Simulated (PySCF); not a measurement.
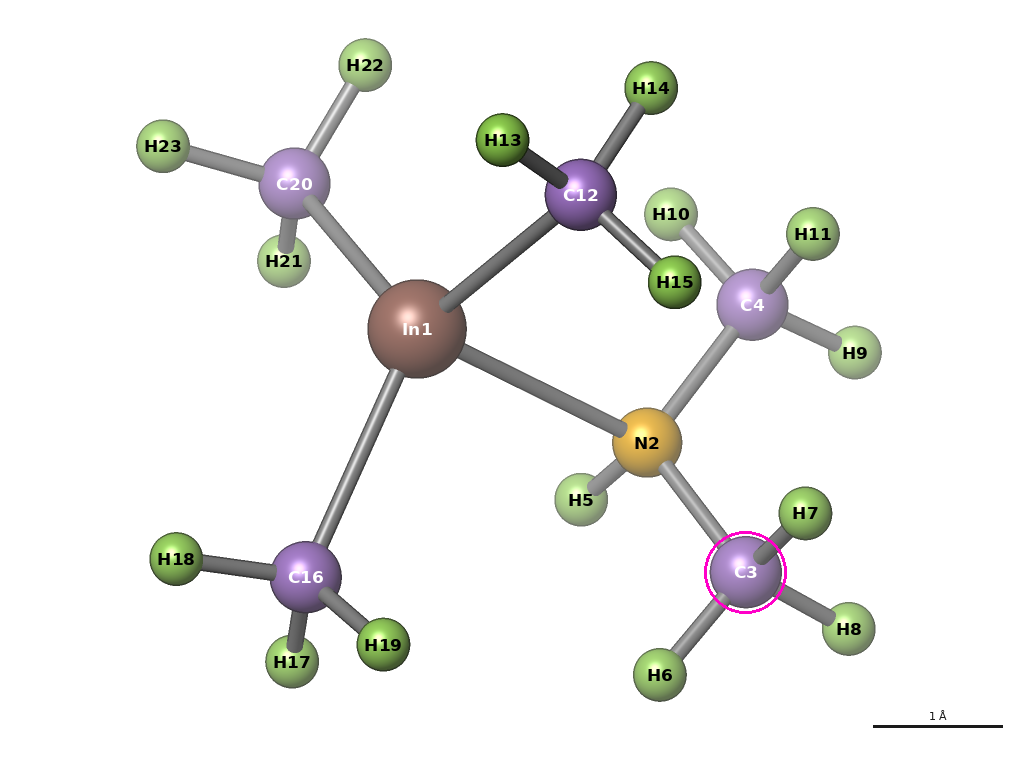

Orthographic view. Depth is shown by fading: the farther an atom, the more it takes the colour of the background. The computed structure is the end point of a PBE0-D3(BJ)/def2-SVP optimisation. No frequency run is at hand to confirm it as a minimum.

**Name the neighbours of the circled atom.**

The circled atom is C3; it is bonded to N2, H6, H7, H8.

**Of C16 and H19, which is nearer the viewer?**

H19; the bond to C16 points away from the viewer, so it looks shorter than its 1.10 Å.

**What is the shortest path along bonds from the circled atom to H19?**

C3–N2–In1–C16–H19, 4 bonds; through space the two are 3.48 Å apart.

The PBE0-D3(BJ)/def2-SVP geometry optimisation behind this (23 atoms in its input) took 10 min on one thread of Intel Xeon at 2.5 GHz, with a peak memory of 0.87 GiB. The host was shared with other jobs.
